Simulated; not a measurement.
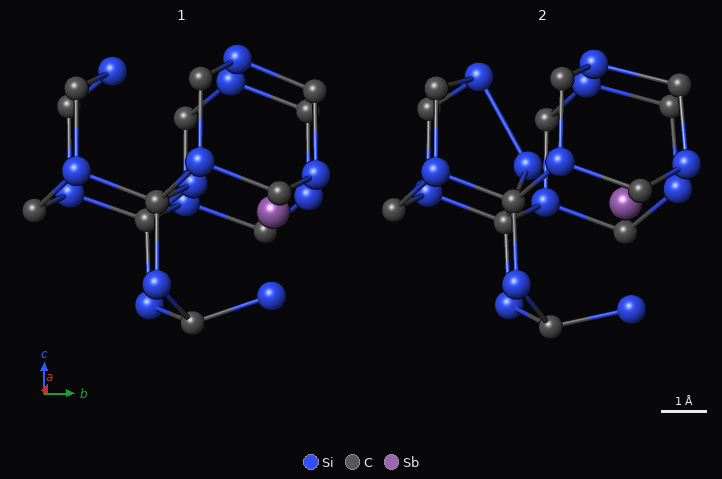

Two geometries of a defect cell of composition Si48C46Sb (cell charge −2), drawn at one scale. One is the start of a relaxation, the other its converged end. The picture is a ball-and-stick view of the atoms within 4.2 Å of the atom that moves most (axes of the cell of the calculation (origin shifted)), seen from a free direction.

Method: DFT, PBEsol, PAW, plane waves. (plane-wave cutoff 420 eV; k-point mesh 1 × 1 × 1; mesh shifted by (0.25, 0.25, 0.25); collinear spin; atoms relaxed in a fixed cell; force threshold 0.03 eV/Å; at most 80 steps)

Which one is relaxed?

Answer. Structure 2 is the relaxed one. The atom that moves furthest is a Si atom (0.70 Å along [0 −3 2]). Largest moves by element: Si 0.70 Å, Sb 0.27 Å, C 0.16 Å. The cell stays as it was. Some distances before and after: Si–Si 3.072 → 3.962 Å, Si–Si 3.078 → 3.925 Å, Si–Si 3.090 → 2.273 Å, Si–Si 3.068 → 3.708 Å. New bonds form: Si–Si (3.09 → 2.27 Å). Bond angles that change, for instance: Si–C–Si 110.4° → 90.2°, Si–C–Si 108.6° → 90.0°, Si–C–Si 106.8° → 120.3°. The energy falls by 18.056 eV per cell of the calculation in 8 geometry steps. The largest force component goes from 21 to 0.024 eV/Å.

Limits of the set-up: the cell is charged, on a uniform background, and energies carry no finite-size correction.

The PBEsol relaxation behind this (95 atoms in its input) took 4.4 min of wall time on 7 threads of Arm Neoverse V2. The host was shared with other jobs. The program was a development build.
